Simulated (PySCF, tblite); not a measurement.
# C₃H₉GeN: geometry, infrared bands, NMR shifts and spin-spin couplings

Wanted: the infrared bands, NMR shifts and spin-spin couplings of C₃H₉GeN (`C=[C](C)[GeH2][NH2]`), by calculation.

The runs use tblite 0.8.0 and PySCF 2.14.0, with density-fitted response routines of our own; the level of theory stands in each step. All values are computed, except where a source is named. Atoms count from 0, in the outputs and in this text.

## 1. The starting structure

14 atoms, charge 0, multiplicity 1; geometry from: force field or distance geometry start.

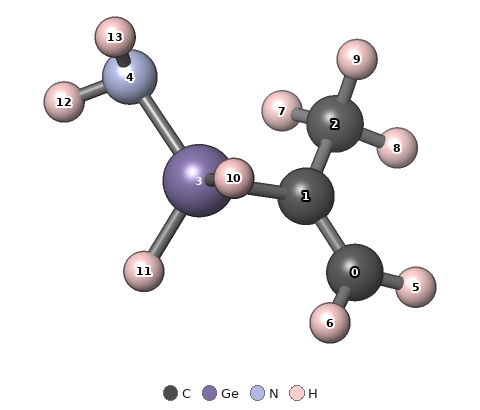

As it starts; carbon dark grey, germanium purple, nitrogen light blue, hydrogen pink, atoms numbered.

## 2. Geometry optimisation with GFN2-xTB

What the job is given:

```
{"job": {"kind": "relax", "xc": "GFN2-xTB", "basis": "xTB"}, "charge": 0, "multiplicity": 1}
C     -1.648300     1.131600     0.004500
C     -0.757800     0.203100     0.296600
C     -1.210900    -1.125800     0.792300
Ge     1.103700     0.610800     0.093000
N      2.229700    -0.840900     0.352800
H     -2.714900     0.991700     0.088000
H     -1.248000     2.092000    -0.349400
H     -0.901600    -1.953400     0.122600
H     -2.329500    -1.161300     0.804800
H     -0.914700    -1.320200     1.837300
H      1.422100     1.761900     1.090700
H      1.231300     1.221500    -1.325500
H      2.736200    -0.977400    -0.567200
H      3.002100    -0.634100     1.017500
```

The run is started by

```
> OMP_NUM_THREADS=1 python probes_run.py task.json out
```

One launch serves the whole session: the jobs run in the order shown.

The log of the run:

```text
step      E/eV     max force
  0    -429.95557    1.810
  1    -430.08638    0.687
  2    -430.12304    0.662
  3    -430.14763    0.471
  4    -430.16727    0.401
  5    -430.17681    0.210
  6    -430.18140    0.197
  7    -430.18448    0.205
  8    -430.18934    0.233
  9    -430.19243    0.194
 10    -430.19425    0.115
 11    -430.19563    0.101
 12    -430.19729    0.135
 13    -430.19913    0.192
 14    -430.20105    0.178
 15    -430.20303    0.125
 16    -430.20530    0.133
 17    -430.20815    0.169
 18    -430.21174    0.247
 19    -430.21569    0.237
 20    -430.21916    0.195
 21    -430.22168    0.165
 22    -430.22361    0.142
 23    -430.22543    0.148
 24    -430.22733    0.131
 25    -430.22933    0.161
 26    -430.23111    0.113
 27    -430.23248    0.080
 28    -430.23362    0.089
 29    -430.23471    0.100
 30    -430.23568    0.086
 31    -430.23652    0.064
 32    -430.23732    0.082
 33    -430.23814    0.081
 34    -430.23892    0.083
 35    -430.23957    0.061
 36    -430.24015    0.066
 37    -430.24080    0.082
 38    -430.24147    0.075
 39    -430.24210    0.074
 40    -430.24267    0.073
 41    -430.24348    0.091
 42    -430.24469    0.115
 43    -430.24648    0.137
 44    -430.24823    0.149
 45    -430.24988    0.149
 46    -430.25172    0.134
 47    -430.25381    0.293
 48    -430.25969    0.392
 49    -430.26587    0.374
 50    -430.27743    0.347
 51    -430.27458    0.455
 52    -430.27951    0.228
 53    -430.27957    0.378
 54    -430.28173    0.138
 55    -430.28309    0.114
 56    -430.28631    0.169
 57    -430.28828    0.108
 58    -430.28990    0.117
 59    -430.29179    0.144
 60    -430.29317    0.244
 61    -430.29347    0.168
 62    -430.29434    0.051
 63    -430.29456    0.042
 64    -430.29501    0.040
 65    -430.29520    0.039
 66    -430.29538    0.040
 67    -430.29548    0.036
 68    -430.29561    0.037
 69    -430.29577    0.056
 70    -430.29599    0.057
 71    -430.29618    0.038
 72    -430.29631    0.036
 73    -430.29639    0.033
 74    -430.29650    0.041
 75    -430.29662    0.044
 76    -430.29673    0.029
 77    -430.29680    0.023
 78    -430.29686    0.025
 79    -430.29697    0.032
 80    -430.29719    0.054
 81    -430.29763    0.074
 82    -430.29841    0.079
 83    -430.29950    0.080
 84    -430.30056    0.062
 85    -430.30133    0.059
 86    -430.30200    0.056
 87    -430.30276    0.077
 88    -430.30353    0.107
 89    -430.30448    0.114
 90    -430.30562    0.097
 91    -430.30663    0.144
 92    -430.30844    0.118
 93    -430.31032    0.079
 94    -430.31111    0.190
 95    -430.31235    0.146
 96    -430.31357    0.083
 97    -430.31531    0.093
 98    -430.31588    0.092
 99    -430.31655    0.097
100    -430.31756    0.099
101    -430.31849    0.097
102    -430.31948    0.089
103    -430.32021    0.081
104    -430.32083    0.051
105    -430.32123    0.040
106    -430.32149    0.041
107    -430.32173    0.049
108    -430.32203    0.058
109    -430.32245    0.055
110    -430.32280    0.049
111    -430.32291    0.062
112    -430.32321    0.040
113    -430.32337    0.047
114    -430.32364    0.076
115    -430.32383    0.046
116    -430.32405    0.037
117    -430.32421    0.028
118    -430.32438    0.035
119    -430.32454    0.037
120    -430.32470    0.037
121    -430.32485    0.031
122    -430.32498    0.023
123    -430.32510    0.027
124    -430.32526    0.055
125    -430.32554    0.084
126    -430.32605    0.112
127    -430.32682    0.107
128    -430.32768    0.086
129    -430.32855    0.065
130    -430.32924    0.086
131    -430.32972    0.110
132    -430.33001    0.094
133    -430.33052    0.048
134    -430.33092    0.048
135    -430.33127    0.056
136    -430.33159    0.066
137    -430.33208    0.057
138    -430.33245    0.045
139    -430.33269    0.033
140    -430.33282    0.025
141    -430.33288    0.035
142    -430.33294    0.022
143    -430.33299    0.019
144    -430.33306    0.016
145    -430.33311    0.017
146    -430.33320    0.021
147    -430.33328    0.018
148    -430.33334    0.019
149    -430.33339    0.016
150    -430.33341    0.011
151    -430.33342    0.009
```

Step by step: (not every step is listed)

```tsv
step	energy from step 0 (eV)	largest force (eV/Å)
0	0.0000	1.8095
1	-0.1308	0.6874
2	-0.1675	0.6620
3	-0.1921	0.4709
4	-0.2117	0.4009
5	-0.2212	0.2097
6	-0.2258	0.1970
7	-0.2289	0.2051
8	-0.2338	0.2327
21	-0.2661	0.1647
34	-0.2833	0.0831
47	-0.2982	0.2925
60	-0.3376	0.2437
73	-0.3408	0.0325
86	-0.3464	0.0560
99	-0.3610	0.0972
112	-0.3676	0.0404
125	-0.3700	0.0844
138	-0.3769	0.0454
146	-0.3776	0.0210
147	-0.3777	0.0185
148	-0.3778	0.0193
149	-0.3778	0.0163
150	-0.3778	0.0114
151	-0.3778	0.0087
```

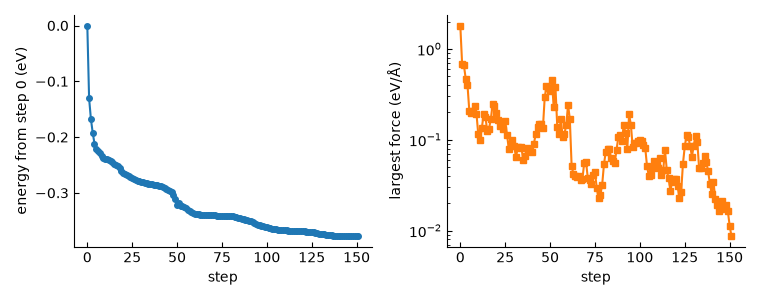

Energy and force, step by step.

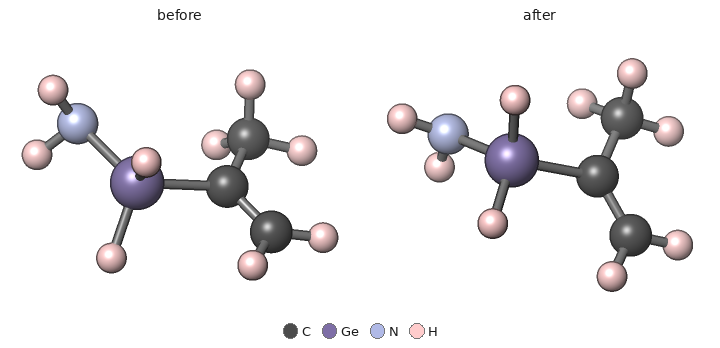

Before and after, at one scale.

Distances of close pairs at the start and the end, largest changes first:

```tsv
bond	before (Å)	after (Å)	change (Å)
Ge3–H10	1.556	1.505	-0.051
N4–H12	1.059	1.011	-0.048
C1–Ge3	1.916	1.962	+0.045
Ge3–N4	1.855	1.820	-0.036
C2–H8	1.119	1.089	-0.031
N4–H13	1.040	1.010	-0.030
Ge3–H11	1.550	1.520	-0.029
C0–H6	1.099	1.079	-0.020
```

The final coordinates are the input of the step that follows.

## 3. Harmonic vibrations with GFN2-xTB

What the job is given:

```
{"job": {"kind": "ir", "xc": "GFN2-xTB", "basis": "xTB"}, "charge": 0, "multiplicity": 1}
C     -1.609228     0.928996    -0.433957
C     -0.758564     0.236125     0.306992
C     -1.166729    -0.967270     1.092707
Ge     1.136114     0.732121     0.421757
N      2.096715    -0.743746    -0.036403
H     -2.654732     0.667692    -0.513470
H     -1.291845     1.796483    -0.991560
H     -0.557724    -1.821093     0.796404
H     -2.218574    -1.207986     0.947792
H     -0.984443    -0.792099     2.153418
H      1.597127     1.027664     1.823490
H      1.408933     1.958683    -0.433845
H      1.903135    -1.134564    -0.948211
H      3.099136    -0.681479     0.072746
```

The log of the run:

```text
mode    cm-1     km/mol
  1      48.5      0.93
  2     126.8      0.04
  3     139.0      0.44
  4     202.9     14.56
  5     247.2     20.38
  6     314.5      5.47
  7     366.5      6.18
  8     467.4     84.08
  9     532.4    216.24
 10     542.9      6.37
 11     611.9     43.84
 12     663.8     61.15
 13     670.5    176.16
 14     704.6     35.70
 15     805.0    287.76
 16     832.6    109.99
 17     898.4     36.49
 18     957.2      4.30
 19    1005.9      7.60
 20    1036.8      1.45
 21    1190.8      4.04
 22    1392.3      4.56
 23    1414.2      1.50
 24    1468.1      5.11
 25    1477.5      6.37
 26    1502.3     27.16
 27    1687.7      0.18
 28    1838.0    440.60
 29    1971.2    492.84
 30    2987.3     26.28
 31    3004.5     17.47
 32    3014.2     45.12
 33    3056.8     50.48
 34    3084.0     51.65
 35    3420.3      0.64
 36    3447.1      4.19
```

Which atoms move in the most intense modes:

```tsv
cm⁻¹	km/mol	atoms
467	84.1	H11 34 %, H10 31 %, C1 13 %
532	216.2	N4 39 %, H12 21 %, H13 17 %
664	61.1	H11 33 %, H6 14 %, H13 14 %, H5 11 %
670	176.2	H11 30 %, N4 22 %, H13 19 %, H12 18 %
805	287.8	H12 26 %, H10 22 %, H13 21 %, H11 19 %
833	110.0	H10 49 %, H11 30 %
1838	440.6	H11 94 %
1971	492.8	H10 95 %
```

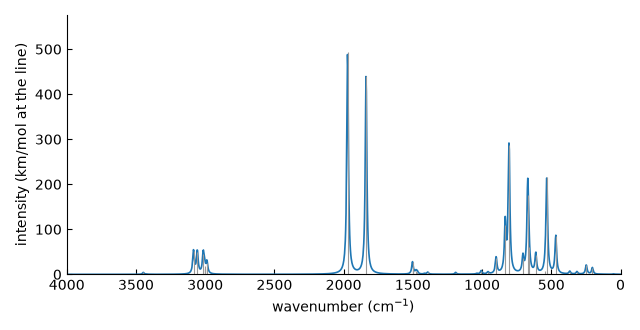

The infrared spectrum from these modes, unscaled. Lines are broadened to a width of 14 cm⁻¹ (Lorentzian).

## 4. Nuclear shieldings: PBE0/pcSseg-1

Settings changed since step 3:

```diff
@@ -1,2 +1,2 @@
-{"job": {"kind": "ir", "xc": "GFN2-xTB", "basis": "xTB"}, "charge": 0, "multiplicity": 1}
+{"job": {"kind": "nmr", "xc": "PBE0", "basis": "pcSseg-1"}, "charge": 0, "multiplicity": 1}
 C     -1.609228     0.928996    -0.433957
```

With the program's defaults for keys left out, this is: GIAO PBE0/pcSseg-1 NMR shielding, non-relativistic, gas phase.

The log of the run:

```text
coarse grid: 50328 points
cycle   1  E = -2250.6613727068  dE = -3.119e-01  |g| = 9.663e-01  |ddm| = 3.383e+00
cycle   2  E = -2250.5993427600  dE =  6.203e-02  |g| = 1.072e+00  |ddm| = 1.131e+00
cycle   3  E = -2250.7530992331  dE = -1.538e-01  |g| = 1.310e-01  |ddm| = 7.642e-01
cycle   4  E = -2250.7562724598  dE = -3.173e-03  |g| = 5.410e-02  |ddm| = 1.323e-01
cycle   5  E = -2250.7568155073  dE = -5.430e-04  |g| = 8.117e-03  |ddm| = 4.423e-02
cycle   6  E = -2250.7568301628  dE = -1.466e-05  |g| = 3.469e-03  |ddm| = 1.112e-02
cycle   7  E = -2250.7568330720  dE = -2.909e-06  |g| = 9.645e-04  |ddm| = 3.357e-03
final grid: 106008 points
cycle   8  E = -2250.7568330224  dE =  3.179e-07  |g| = 1.515e-03  |ddm| = 2.151e-03
cycle   9  E = -2250.7568318758  dE =  1.147e-06  |g| = 2.616e-03  |ddm| = 3.147e-03
cycle  10  E = -2250.7568335880  dE = -1.712e-06  |g| = 1.546e-04  |ddm| = 2.025e-03
cycle  11  E = -2250.7568335940  dE = -5.992e-09  |g| = 2.824e-05  |ddm| = 1.710e-04
cycle  12  E = -2250.7568335941  dE = -1.128e-10  |g| = 3.554e-06  |ddm| = 2.138e-05
converged SCF energy = -2250.7568335941

GIAO shielding tensors (ppm)
atom      isotropic    diamagn.    paramagn.     s11        s22        s33       span
  0 C       54.273     253.221    -198.948    -59.204     77.304    144.720    203.924
  1 C       31.947     264.160    -232.214    -78.580      8.287    166.133    244.713
  2 C      159.775     246.326     -86.551    144.577    149.644    185.105     40.528
  3 Ge    1398.515    2755.409   -1356.894   1288.853   1409.746   1496.947    208.094
  4 N      268.451     317.697     -49.246    227.921    264.028    313.405     85.484
  5 H       25.621      31.063      -5.442     22.309     24.974     29.582      7.273
  6 H       26.031      31.935      -5.904     22.607     24.039     31.448      8.841
  7 H       29.084      30.057      -0.972     23.881     29.888     33.484      9.603
  8 H       29.731      29.935      -0.204     26.009     27.955     35.228      9.218
  9 H       29.534      28.995       0.539     25.268     28.341     34.993      9.726
 10 H       26.993      29.272      -2.279     21.152     21.875     37.951     16.799
 11 H       26.656      29.657      -3.001     19.989     21.894     38.084     18.095
 12 H       32.182      32.648      -0.466     24.031     28.568     43.948     19.917
 13 H       32.029      29.924       2.105     23.475     27.201     45.412     21.937
```

Run time: 71 s. Hardware: 1 thread of Intel Xeon at 2.50GHz, shared host; peak memory 0.8 GiB.

The references, computed at this level on geometries of the same kind, shield at (ppm): 1H TMS 31.72, 13C TMS 186.9, 15N NH3 267.7, 73Ge GeMe4 1331. Their shielding less the atom's gives the shift. The references are single molecules in the gas phase, so shifts against H2O, NH3, PH3, H3PO4 or CFCl3 are not on the usual liquid scales and can be off by tens of ppm. Atoms listed in one row are averaged.

```tsv
atoms	environment	σ (ppm)	δ (ppm)
C1	fully substituted alkene carbon	31.9	155.0
C0	terminal =CH2 carbon	54.3	132.7
C2	allylic methyl carbon	159.8	27.1
H5	hydrogen on a terminal =CH2 carbon	25.62	6.10
H6	hydrogen on a terminal =CH2 carbon	26.03	5.69
H10, H11	hydrogen on a germanium bonded to C, N	26.82	4.89
H7, H8, H9	hydrogen on an allylic methyl carbon	29.45	2.27
H12, H13	hydrogen on a nitrogen bonded to Ge	32.11	-0.39
Ge3	germanium bonded to C, N, 2 H	1399	-68
N4	nitrogen bonded to Ge, 2 H	268.5	-0.7
```

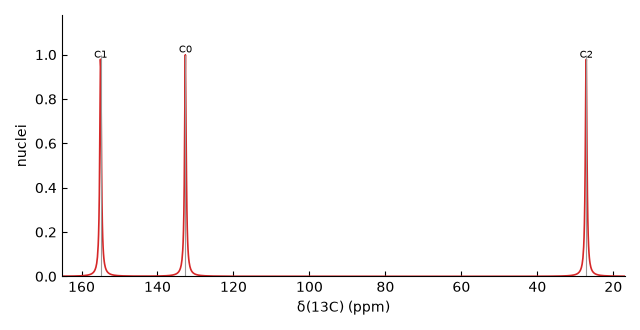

13C lines at the computed shifts, without couplings. Lines are broadened to a width of 0.51 ppm (Lorentzian).

Charges from the same density, by scheme (e):

```tsv
atoms	Mulliken	IAO	Hirshfeld	ESP fit
C0	-0.06	-0.31	-0.11	-0.58
C1	-0.68	-0.21	-0.07	0.12
C2	-0.16	-0.42	-0.12	-0.33
Ge3	0.72	0.76	0.37	0.54
N4	-0.67	-0.81	-0.33	-0.97
```

Mulliken charges:

C0 -0.06; C1 -0.68; C2 -0.16; Ge3 0.72; N4 -0.67; H5 0.11; H6 0.11; H7 0.13; H8 0.11; H9 0.13; H10 -0.03; H11 -0.06; H12 0.18; H13 0.18

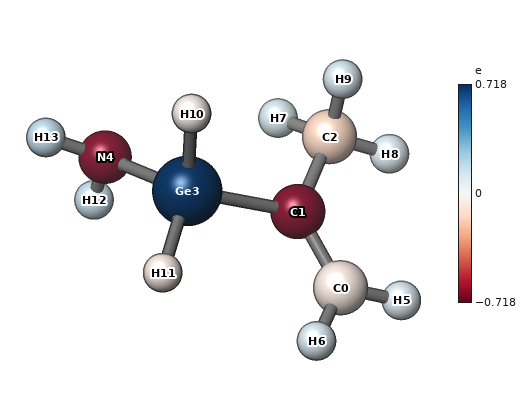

Mulliken charges, as colours on the atoms.

Mayer bond orders: C0–C1 1.96, C1–C2 1.04, C1–Ge3 0.84, Ge3–N4 0.94.

The fields below are evaluated on a grid from the run's orbitals.

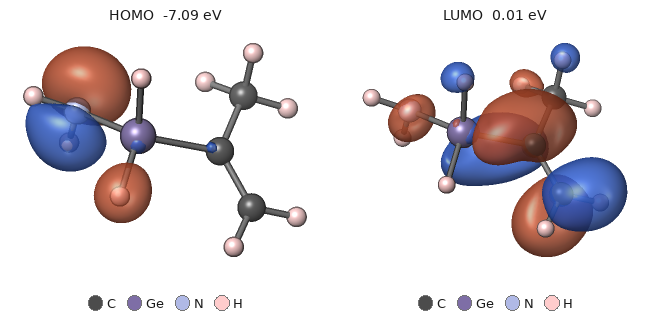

Frontier orbitals at PBE0/pcSseg-1; each surface holds 70 % of the orbital's density, blue and red mark the sign.

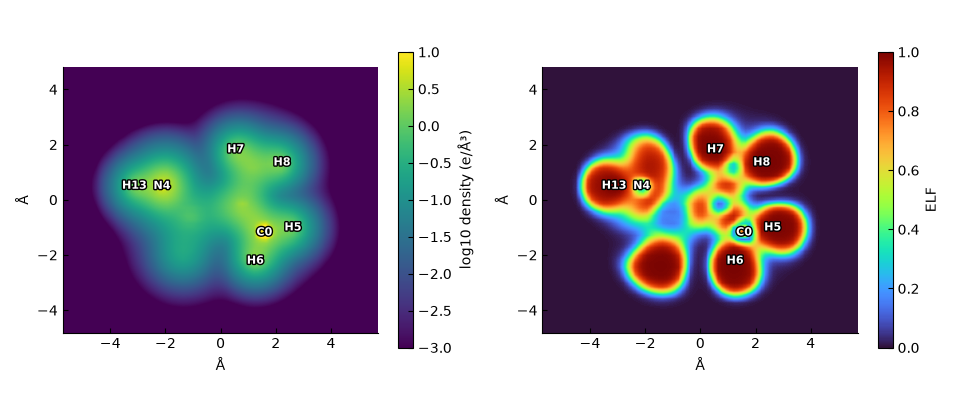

Density (left) and ELF (right) in a plane through or near 7 of the atoms.

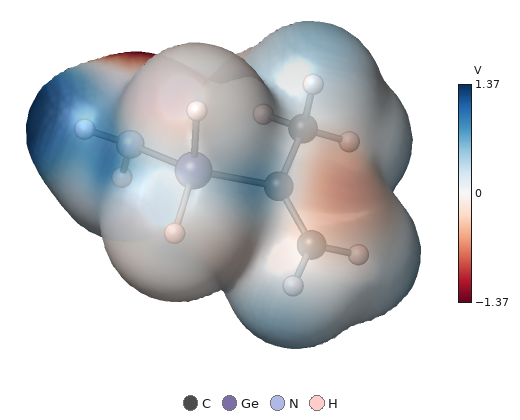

Electrostatic potential on the surface of density 0.002 e/bohr³; red is low, blue high. It runs from -1.37 V near N4 to 1.35 V near H13.

(Part 1 of 2 ends here.)
